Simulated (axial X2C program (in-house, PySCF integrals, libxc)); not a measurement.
# TeSn⁺: EOM-IP-CCSD levels

Wanted for TeSn⁺: EOM-IP-CCSD levels, at the two-component level.

Computed with an in-house X2C program for linear molecules on PySCF integrals. Level: two-component X2C with atomic mean-field terms, Te dyall-cv3z, Sn dyall-cv3z.

All values are calculated.

**1. Set-up**

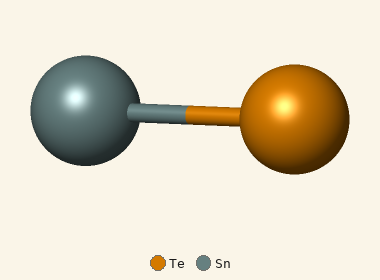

The two atoms at 2.580 Å (tellurium orange, tin teal).

task.json

```json
{"zs": [52, 50], "q": 1, "bas": ["dyall-cv3z", "dyall-cv3z"], "r0": 2.58, "eom": "ip", "rq": 0, "thr": -1.0, "nmax": 95, "grid": [1, 0.96, 1.045, 0.92, 1.09, 1.15]}
```

Keys: zs atomic numbers; q charge; bas basis sets; r0 starting distance in Å; eom kind of EOM run; thr threshold in hartree for freezing inner shells (an s shell follows its p shell); nmax most natural virtual spinors; grid distances as factors.

The run is started by

```
python soeom.py task.json out
```

Nuclei are Gaussian, cores are contracted, and the Gaunt term is on.

**2. EOM-IP-CCSD at 2.529 Å**

Reference: the closed shell TeSn; 10 electrons correlated, 94 virtual spinors; roots sought by Ω: 1/2: 4, 3/2: 3, 5/2: 1.

Output:

```text
two-component X2C + atomic mean field  HF
basis functions 253  fitting functions 1280  grid points 5801
iter        total energy     max residual
   1     -12957.947366333     5.53e+00
   2     -12959.386629677     3.47e-02
   3     -12959.391884316     6.11e-03
   4     -12959.393080276     1.18e-03
   5     -12959.393171440     3.24e-04
   6     -12959.393186335     2.22e-04
   7     -12959.393192756     1.32e-04
   8     -12959.393194872     4.99e-05
   9     -12959.393195230     3.84e-05
  10     -12959.393195271     1.10e-05
  11     -12959.393195280     7.10e-06
  12     -12959.393195285     4.49e-06
  13     -12959.393195289     1.61e-06
  14     -12959.393195289     1.62e-07
converged
one-electron -18883.46169248  Coulomb 5726.25885219  exact exchange -338.66007586  xc functional 0.00000000  nuclear repulsion 544.03351063  atomic mean-field constant -7.56378978
correlated 10  virtual 308  natural virtual 94  E(MP2) -0.206244966  MP2 remainder -0.006039187
iter   CCSD correlation   residual
   1     -0.208227612   1.56e-01
   2     -0.215035429   7.26e-02
   3     -0.217937750   3.17e-02
   4     -0.218021621   1.11e-02
   5     -0.218105208   4.54e-03
   6     -0.218106857   1.46e-03
   7     -0.218110123   4.20e-04
   8     -0.218113316   1.86e-04
   9     -0.218111671   9.84e-05
  10     -0.218112389   5.35e-05
  11     -0.218111876   2.13e-05
  12     -0.218112091   7.90e-06
  13     -0.218112104   2.91e-06
(T) -0.014411357  T1 0.0410  D1 0.0628  max T2 0.076
EOM-IP-CCSD roots
2*Omega      energy/Eh   energy/eV  one-particle weight
    1       0.32165915      8.7528      0.941
    1       0.33471897      9.1082      0.939
    1       0.47202705     12.8445      0.047
    1       0.47591834     12.9504      0.541
    3       0.30911243      8.4114      0.941
    3       0.46862057     12.7518      0.000
    3       0.48669061     13.2435      0.000
    5       0.48557348     13.2131      0.000
```

T1 in the output is the amplitude norm over the root of the electron number; divide by √2 for the Lee–Taylor value.

```tsv
Ω	vertical IE (eV)	above lowest (cm⁻¹)	spinor	weight
3/2	8.411	0	72% Te pπ, 21% Sn pπ	0.94
1/2	8.753	2750	51% Te pπ, 17% Sn pπ, 13% Sn pσ	0.94
1/2	9.108	5620	30% Te pσ, 27% Sn pσ, 25% Te pπ	0.94
```

It took 6.6 s on 1 thread of Arm Neoverse V1, shared host; peak memory 0.67 GiB.

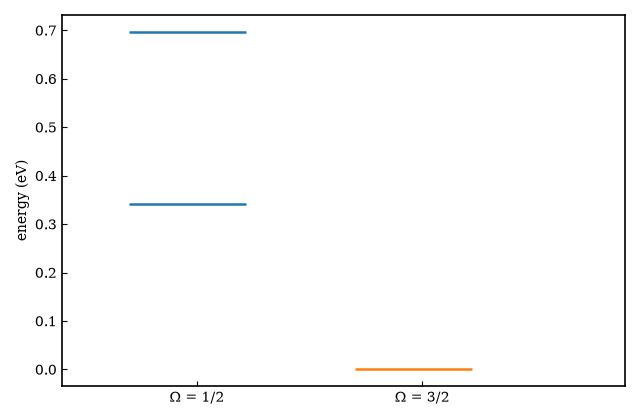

The roots by Ω, from the lowest.

**3. EOM-IP-CCSD at 2.428 Å**

```tsv
Ω	vertical IE (eV)	above lowest (cm⁻¹)	spinor	weight
3/2	8.648	0	71% Te pπ, 22% Sn pπ	0.94
1/2	8.880	1870	28% Sn pσ, 25% Te pσ, 23% Te pπ	0.95
1/2	9.203	4480	52% Te pπ, 13% Te pσ, 13% Sn pσ	0.94
1/2	12.966	34830	49% Sn sσ, 31% Te pσ, 13% Te sσ	0.62
```

Run time: 8 s. Hardware: 1 thread of Arm Neoverse V1, shared host; peak memory 0.73 GiB.

**4. EOM-IP-CCSD at 2.643 Å**

```tsv
Ω	vertical IE (eV)	above lowest (cm⁻¹)	spinor	weight
3/2	8.171	0	74% Te pπ, 20% Sn pπ	0.94
1/2	8.551	3070	66% Te pπ, 18% Sn pπ, 6% Sn pσ	0.94
1/2	9.057	7150	40% Te pσ, 34% Sn pσ, 13% Te pπ	0.94
```

It took 8.5 s on 1 thread of Arm Neoverse V1, shared host; peak memory 0.73 GiB.

**5. EOM-IP-CCSD at 2.327 Å**

```tsv
Ω	vertical IE (eV)	above lowest (cm⁻¹)	spinor	weight
1/2	8.900	0	38% Sn pσ, 32% Te pσ, 15% Sn sσ	0.95
3/2	8.906	40	69% Te pπ, 23% Sn pπ	0.94
1/2	9.401	4040	67% Te pπ, 17% Sn pπ	0.94
1/2	12.995	33020	44% Sn sσ, 35% Te pσ, 14% Te sσ	0.71
```

It took 8 s on 1 thread of Arm Neoverse V1, shared host; peak memory 0.73 GiB.

**6. EOM-IP-CCSD at 2.757 Å**

```tsv
Ω	vertical IE (eV)	above lowest (cm⁻¹)	spinor	weight
3/2	7.956	0	76% Te pπ, 19% Sn pπ	0.93
1/2	8.353	3200	71% Te pπ, 17% Sn pπ	0.93
1/2	9.004	8450	44% Te pσ, 36% Sn pσ, 9% Te pπ	0.94
```

It took 8.5 s on 1 thread of Arm Neoverse V1, shared host; peak memory 0.75 GiB.

**7. EOM-IP-CCSD at 2.908 Å**

```tsv
Ω	vertical IE (eV)	above lowest (cm⁻¹)	spinor	weight
3/2	7.707	0	80% Te pπ, 17% Sn pπ	0.93
1/2	8.121	3340	74% Te pπ, 17% Sn pπ	0.93
1/2	8.913	9730	46% Te pσ, 37% Sn pσ, 7% Te pπ	0.94
```

Run time: 9.1 s. Hardware: 1 thread of Arm Neoverse V1, shared host; peak memory 0.75 GiB.

**8. Curves of the states**

Energies in eV from the lowest point of the lowest state; states are followed by energy order within each Ω.

```tsv
R (Å)	(1)Ω=3/2	(1)Ω=1/2	(2)Ω=1/2
2.327	1.1716	1.1661	1.6667
2.428	0.5427	0.7751	1.0980
2.529	0.1823	0.5237	0.8791
2.643	0.0066	0.3868	0.8932
2.757	0.0000	0.3971	1.0482
2.908	0.1587	0.5731	1.3648
```

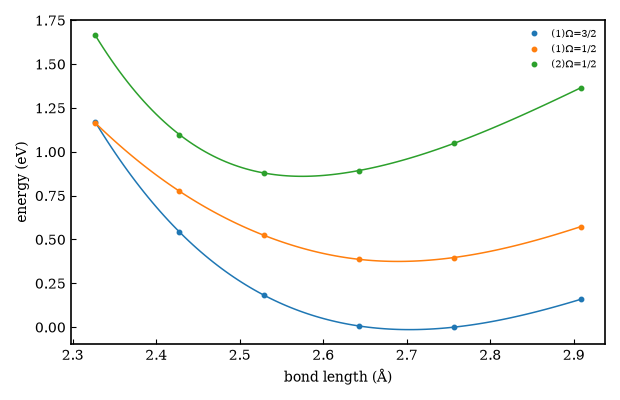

The states along the bond.

**9. Outcome**

| quantity | value |
| --- | --- |
| lowest root at 2.529 Å | Ω = 3/2, 8.411 eV |
| next root led by one particle | Ω = 1/2, about 2750 cm⁻¹ higher |
| T1 of the reference | 0.029 |

In words: Removing an electron from the reference determinant of TeSn costs 8.41 eV and empties a spinor of 72% Te pπ, 21% Sn pπ. Errors of 0.1 to 0.3 eV are usual at this size, and roots led by higher excitations are left out, so the list is incomplete, and low states of that kind can be missing. T1 or the largest double amplitude of the reference is raised, which lowers the reliability.
